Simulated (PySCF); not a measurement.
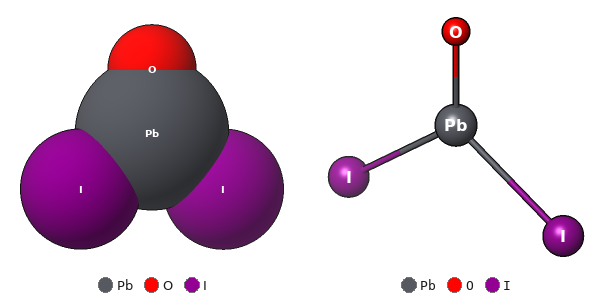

Two views of one molecule.

Description:

The molecule is PbI₂O. SMILES: `[O]=[Pb]([I])[I]`. The point group is C2v. All atoms lie on one plane. Coordination: 1 Pb trigonal planar.

More results for the same structure follow; atom numbers are the same in all pictures, views and colours differ. Computed geometry: B3LYP/def2-SVP with core potentials optimisation.

### Charges

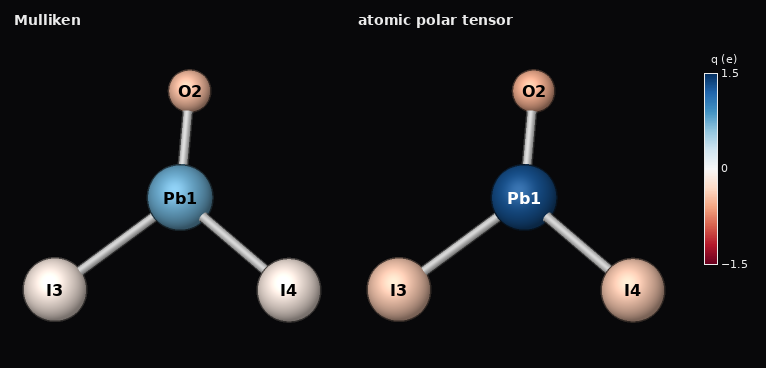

Atomic charges of one calculation by 2 schemes, on one colour scale. Computed with B3LYP/def2-SVP, core potentials on I, Pb (PySCF 2.14.0).

Which scheme gives the most polar picture (largest mean size of the charges)?

The atomic polar tensor charges are the largest in size here.

List the charges (e), one line for each set of equivalent atoms.

```json
{"atom": "Pb1", "Mulliken": "0.74", "atomic polar tensor": "1.31"}
{"atom": "O2", "Mulliken": "−0.47", "atomic polar tensor": "−0.53"}
{"atom": "I3, I4", "Mulliken": "−0.14", "atomic polar tensor": "−0.39"}
```

### Vibrations

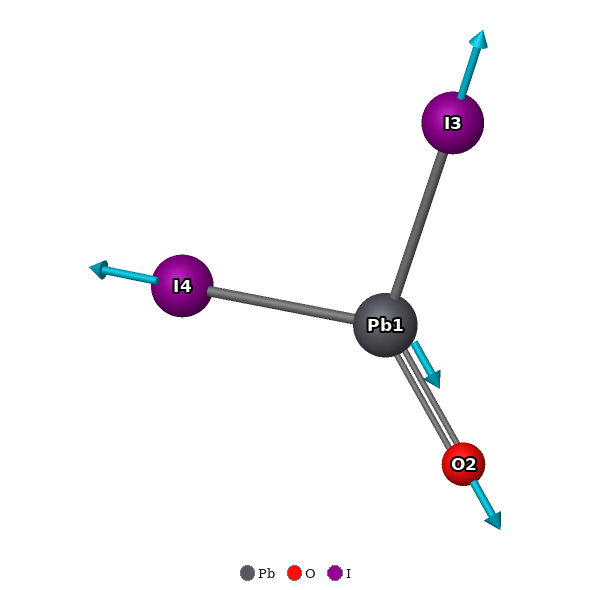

The arrows show one normal mode. Harmonic vibrations computed with RKS-based B3LYP, Pb def2-SVP with ECP60, O def2-SVP, I def2-SVP with ECP28; scalar-relativistic core potentials; density fitting (PySCF 2.14.0) at a stationary point of the same level.

Describe the motion.

Mostly in-phase stretching of 2 Pb–I bonds.

Estimate its harmonic wavenumber.

150 cm⁻¹, symmetry a1 in C2v, infrared intensity 3.7 km/mol; it is mode 4 of 6 counted from the lowest.

### Bond orders

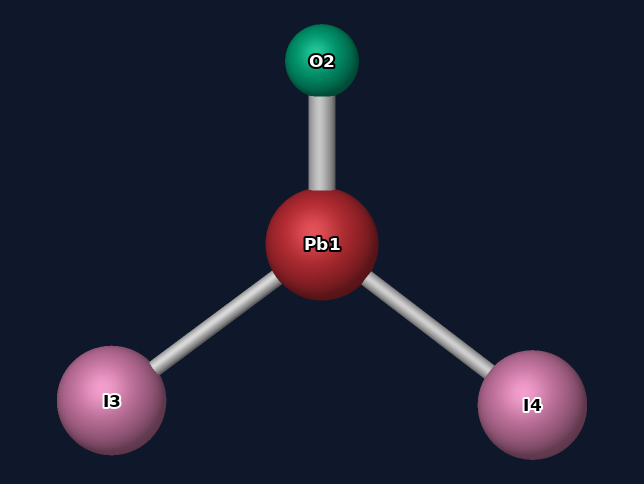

The thickness of each stick grows with its Mayer bond order. Computed with B3LYP/def2-SVP, core potentials on I, Pb (PySCF 2.14.0).

List the Mayer bond orders of Pb1–O2, Pb1–I3 (one bond of each equivalent set).

```json
{"bond": "Pb1–O2", "Mayer order": "1.60", "length (Å)": "1.950"}
{"bond": "Pb1–I3", "Mayer order": "0.87", "length (Å)": "2.814"}
```

### Dipole moment

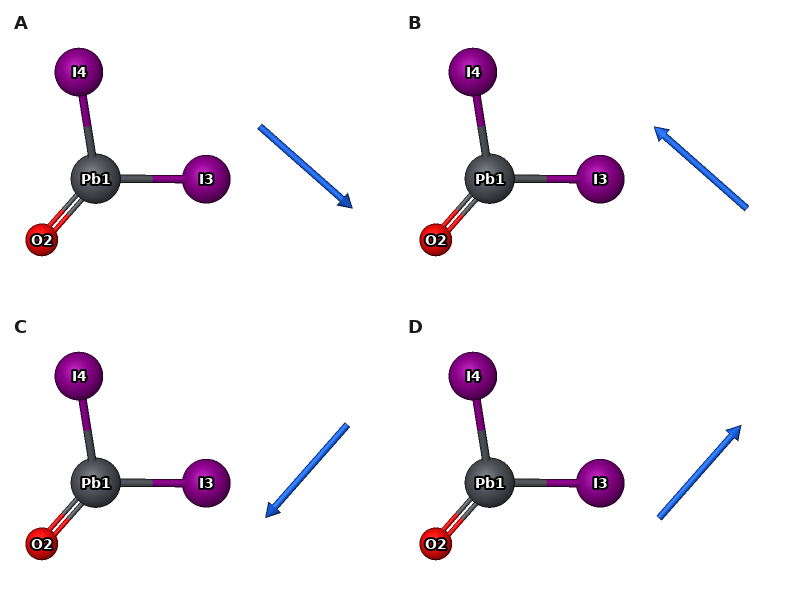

The same molecule four times, each with an arrow. Level of theory: RKS-based B3LYP, Pb def2-SVP with ECP60, O def2-SVP, I def2-SVP with ECP28; scalar-relativistic core potentials; density fitting (PySCF 2.14.0).

Which arrow points along the dipole moment, from the negative to the positive end?

D. The dipole moment is 2.38 D; it points from the side of O2 to the side of I3, I4 (the outermost atoms at the two ends).

Mulliken values depend strongly on the basis set and can even reverse the polarity of a bond.

Time and hardware: the PySCF run behind this (4 atoms in its input) took 1.9 min of wall time on 2 threads of Arm Neoverse N1. The host was shared with other jobs.
